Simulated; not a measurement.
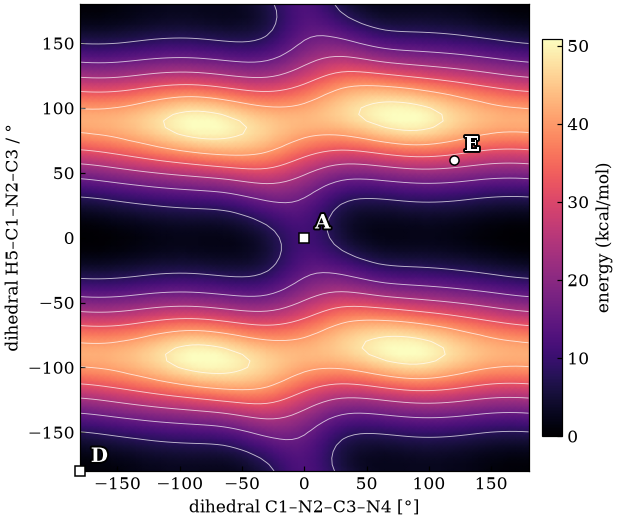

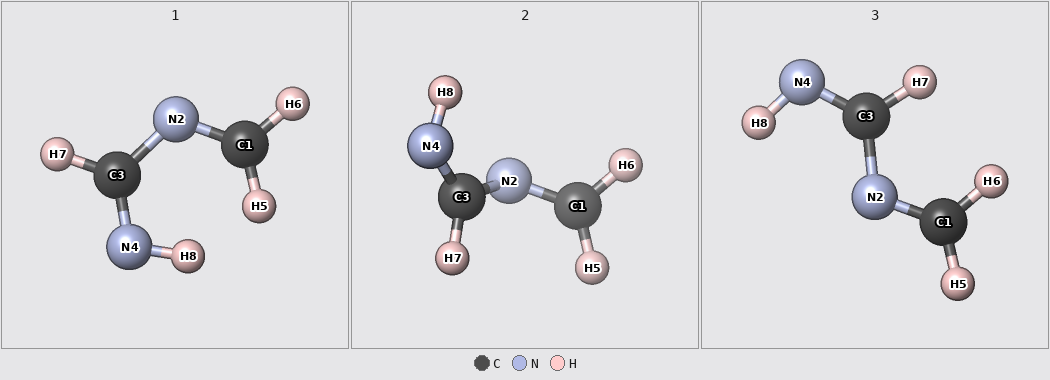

C2H4N2, SMILES C=NC=N. 
- Coordinates scanned: (1) dihedral C1–N2–C3–N4; (2) dihedral H5–C1–N2–C3.
- Nothing is relaxed (all other coordinates rigid).
- The grid has 12 × 12 points; 91 points were computed and 53 follow by symmetry.
- Points are written as (first, second).
- All energies are given in kcal/mol relative to the lowest grid point.
- The dihedral twists a double bond; near 90° a spin-restricted reference is unreliable.
- The calculation used RKS PBE-D4/def2-TZVP.

In the figure: a smooth colour map with a few white contour lines, lettered points. Between grid points the surface is interpolated. The numbered pictures are the structures at these points, in random order.

### Which structure belongs to which point?

A is structure 1: (0°, 0°), 10.8 kcal/mol; D is structure 3: (−180°, −180°), 0.6 kcal/mol; E is structure 2: (120°, 60°), 28.7 kcal/mol.

Timing: the run behind this (8 atoms in its input) needed 6.1 min of wall time on one thread of Arm Neoverse V1. The command was `dft run input.yaml --threads 1 --pin off --max-ram 2560MiB --backend cpu --events-out ev --progress --plain --runs-dir out`. The host was shared, so the time is rough. The program was a development build.
